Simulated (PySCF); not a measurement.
Spin–spin coupling calculation of C4H8OSi

The run: spin–spin coupling calculation of C4H8OSi. Method and program: CAM-B3LYP/6-311+G(2d,p) indirect spin-spin coupling, non-relativistic, gas phase (PySCF 2.14.0).

The geometry comes from this level: GFN2-xTB. It belongs to a series of runs on one base structure; here: CAM-B3LYP/6-311+G(2d,p); guess sap; conv 1e-06. Figures and captions count atoms from 1; the log counts them from 0 in places.

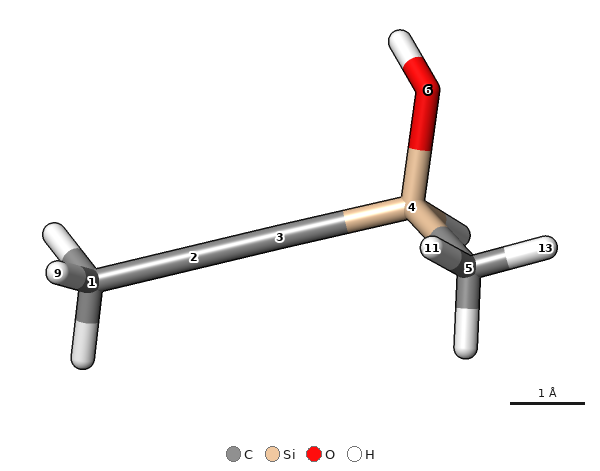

**Figure 1.** The input geometry (stick view, seen at a tilt; atoms are numbered from 1 in the order of the input).

The input:
```
{"job": {"kind": "j", "xc": "CAM-B3LYP", "basis": "6-311+G(2d,p)", "scf": {"guess": "sap", "conv": 1e-06}}, "charge": 0, "multiplicity": 1}
C      3.119445     0.134388     0.142052
C      1.692343    -0.104394     0.139948
C      0.503470    -0.300201     0.140475
Si    -1.328165    -0.579454     0.137022
C     -2.250545     1.065570     0.289052
O     -1.793784    -1.432729     1.449373
H      3.423494     0.578102    -0.806103
H      3.657895    -0.803204     0.282181
H      3.380795     0.816505     0.951285
H     -1.674677    -1.313969    -1.087770
H     -1.953650     1.605195     1.183320
H     -2.049579     1.704317    -0.565435
H     -3.322989     0.905139     0.341111
H     -1.404733    -2.275739     1.661347
```

The first line tells a small driver script what to run in PySCF; the rest is the geometry in Å.

Launched with:
```bash
OMP_NUM_THREADS=1 python <driver script> task.json out
```

Output:
```
final grid: 110944 points
cycle   1  E = -520.3130966728  dE = -1.854e-01  |g| = 2.460e+00  |ddm| = 1.930e+02
cycle   2  E = -520.1552508831  dE =  1.578e-01  |g| = 3.034e+00  |ddm| = 1.062e+01
cycle   3  E = -521.8796127256  dE = -1.724e+00  |g| = 5.132e-01  |ddm| = 2.915e+00
cycle   4  E = -521.9184689983  dE = -3.886e-02  |g| = 3.216e-01  |ddm| = 1.022e+00
cycle   5  E = -521.9423875347  dE = -2.392e-02  |g| = 5.837e-02  |ddm| = 2.779e-01
cycle   6  E = -521.9430773528  dE = -6.898e-04  |g| = 1.410e-02  |ddm| = 1.026e-01
cycle   7  E = -521.9431129700  dE = -3.562e-05  |g| = 5.160e-03  |ddm| = 4.837e-02
cycle   8  E = -521.9431187257  dE = -5.756e-06  |g| = 7.085e-04  |ddm| = 9.964e-03
cycle   9  E = -521.9431189093  dE = -1.836e-07  |g| = 2.603e-04  |ddm| = 3.492e-03
converged SCF energy = -521.9431189093

Indirect spin-spin couplings (Hz)
  i      j    bonds     total        FC       PSO       DSO        SD
  0 C    1 C    1     63.749    65.329    -1.751     0.171         -
  0 C    2 C    2     11.113    11.510    -0.260    -0.136         -
  0 C    3 Si   3     -1.441    -1.304    -0.112     0.033    -0.058
  0 C    4 C    4     -0.307    -0.297     0.020    -0.030         -
  0 C    6 H    1    121.406   119.559     1.269     0.578         -
  0 C    7 H    1    121.582   119.734     1.269     0.578         -
  0 C    8 H    1    121.474   119.630     1.265     0.579         -
  0 C    9 H    4     -0.380    -0.343     0.135    -0.171         -
  1 C    2 C    1    153.767   147.437     6.197     0.133         -
  1 C    3 Si   2    -21.637   -19.923    -1.116     0.053    -0.652
  1 C    4 C    3      1.325     1.396    -0.031    -0.040         -
  1 C    5 O    3     -0.263    -0.290    -0.005     0.032         -
  1 C    6 H    2    -10.226   -10.033    -0.004    -0.188         -
  1 C    7 H    2    -10.142    -9.946    -0.003    -0.192         -
  1 C    8 H    2    -10.310   -10.106    -0.016    -0.187         -
  1 C    9 H    3      3.567     3.344     0.483    -0.260         -
  1 C   12 H    4      0.808     0.826     0.285    -0.302         -
  2 C    3 Si   1    -90.668   -91.822     1.954    -0.125    -0.676
  2 C    4 C    2      6.597     6.647    -0.050     0.000         -
  2 C    5 O    2     -0.589    -0.747     0.145     0.013         -
  2 C    6 H    3      3.225     2.915     0.701    -0.391         -
  2 C    7 H    3      3.159     2.846     0.705    -0.392         -
  2 C    8 H    3      3.193     2.883     0.698    -0.388         -
  2 C    9 H    2     18.595    18.776    -0.086    -0.095         -
  2 C   10 H    3      0.434     0.413    -0.048     0.069         -
  2 C   11 H    3     -0.544    -0.557    -0.029     0.042         -
  2 C   12 H    3      6.098     6.209     0.242    -0.352         -
  2 C   13 H    3     -0.419    -0.425     0.046    -0.041         -
  3 Si   4 C    1    -64.713   -65.569     2.256    -0.090    -1.311
  3 Si   5 O    1    -22.626   -17.080    -6.047     0.043     0.458
  3 Si   6 H    4      1.852     1.868    -0.101     0.108    -0.023
  3 Si   7 H    4      2.022     2.040    -0.109     0.114    -0.023
  3 Si   8 H    4      2.091     2.112    -0.110     0.113    -0.024
  3 Si   9 H    1   -211.315  -212.065     1.028    -0.369     0.091
  3 Si  10 H    2      9.253     9.070     0.224     0.083    -0.124
  3 Si  11 H    2      3.495     3.439     0.165     0.075    -0.184
  3 Si  12 H    2      6.939     6.802     0.207     0.085    -0.155
  3 Si  13 H    2      0.614    -0.167     0.353     0.579    -0.151
  4 C    5 O    2     -9.281    -9.432     0.140     0.010         -
  4 C    7 H    5      1.116     1.153     0.130    -0.168         -
  4 C    8 H    5      0.866     0.885     0.053    -0.072         -
  4 C    9 H    2     11.823    12.074     0.017    -0.267         -
  4 C   10 H    1    116.868   114.541     1.654     0.674         -
  4 C   11 H    1    111.744   109.303     1.782     0.659         -
  4 C   12 H    1    113.862   111.481     1.717     0.664         -
  4 C   13 H    3      5.538     5.696     0.527    -0.685         -
  5 O    6 H    5     -0.526    -0.548    -0.086     0.108         -
  5 O    7 H    5     -0.192    -0.206    -0.045     0.059         -
  5 O    9 H    2     -4.651    -4.873     0.013     0.209         -
  5 O   10 H    3      0.371     0.383    -0.025     0.012         -
  5 O   11 H    3     -7.474    -7.597    -0.140     0.263         -
  5 O   12 H    3      0.164     0.206    -0.039    -0.003         -
  5 O   13 H    1    -88.862   -76.162   -12.243    -0.456         -
  6 H    7 H    2    -16.305   -16.080     2.653    -2.878         -
  6 H    8 H    2    -16.157   -15.931     2.650    -2.876         -
  6 H    9 H    5      0.485     0.578     0.331    -0.424         -
  6 H   13 H    6     -0.198    -0.078     0.531    -0.651         -
  7 H    8 H    2    -16.077   -15.851     2.651    -2.876         -
  7 H    9 H    5      0.380     0.492     0.400    -0.511         -
  7 H   10 H    6     -0.152    -0.062     0.449    -0.538         -
  7 H   12 H    6      0.343     0.492     0.636    -0.785         -
  8 H    9 H    5      1.642     1.831     0.678    -0.867         -
  9 H   10 H    3      6.229     7.007     1.628    -2.406         -
  9 H   11 H    3     -0.577    -0.393     0.297    -0.481         -
  9 H   12 H    3     -0.253    -0.032     0.359    -0.581         -
  9 H   13 H    3     -1.404    -0.994     0.956    -1.366         -
 10 H   11 H    2    -14.244   -14.351     2.566    -2.459         -
 10 H   12 H    2    -13.983   -14.090     2.544    -2.437         -
 10 H   13 H    4     -0.739    -0.410     1.757    -2.086         -
 11 H   12 H    2    -14.010   -14.113     2.616    -2.513         -
 11 H   13 H    4      2.023     2.537     1.933    -2.447         -
 12 H   13 H    4     -0.588    -0.257     1.886    -2.217         -
```

Key numbers:

```csv
quantity,value
outcome,converged
total energy,−521.943119 hartree
HOMO,−8.92 eV
LUMO,0.52 eV
dipole moment,1.97 D
hardware,"1 CPU thread, shared host"
wall time,73 s
peak memory,1.1 GiB
```

Remarks:

Settings chosen away from the usual ones: CAM-B3LYP/6-311+G(2d,p); guess sap; conv 1e-06.

Hardware used: one thread of Arm Neoverse N1. The machine was shared with other jobs.
